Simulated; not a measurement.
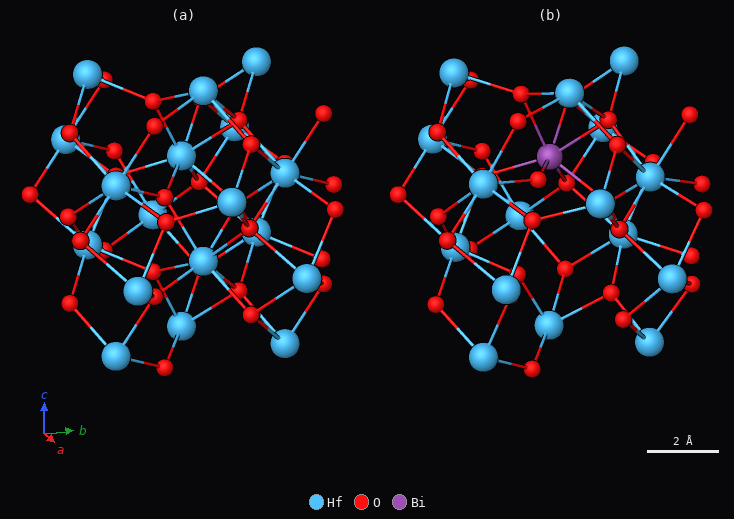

Left: perfect HfO2. Right: the same region with a pair of point defects, after relaxing the atoms in a supercell of 96 sites. The picture is a ball-and-stick view of the atoms within 5.0 Å of one point, seen slightly off an axis.

Method: DFT, PBEsol, PAW, plane waves. (plane-wave cutoff 420 eV; k-point mesh 1 × 1 × 1; mesh shifted by (0.25, 0.25, 0.25); collinear spin) Fermi-Dirac smearing of 0.01 eV. A uniform background neutralises the charged cell. The axes drawn are those of the host's conventional cell.

**What kind of defect was made?**

A hafnium atom is replaced by bismuth and a hafnium atom is taken out (a vacancy), the two sites 3.4 Å apart.

The charge state of the cell is −2.

**What does the relaxation do around it?**

In the host the Hf atom has 7 O at 2.03 to 2.22 Å; the Bi atom ends with 7 O at 2.05 to 2.30 Å. Around the empty Hf site the host had 7 O at 2.03 to 2.22 Å; after relaxation the nearest atoms are 7 O at 2.23 to 2.56 Å. Of the host's atoms, an oxygen atom moves furthest from its site, by 0.60 Å. The Bi atom itself moves 0.07 Å from where it was put. The cell's net moment is 1.00 μB.

Limits of the set-up: the cell is charged, on a uniform background, and energies carry no finite-size correction.

Timing: the PBEsol relaxation behind this (95 atoms in its input) took 17 s of wall time on one NVIDIA GB200 GPU, with 8 threads of Arm Neoverse V2. The command was `dft run in.yaml --threads 8 --pin off --max-ram 118750MiB --runs-dir r --events-out ev --progress --plain --backend cuda --devices 0, --max-vram 170GiB`. The machine was shared with other jobs. The program was a development build.
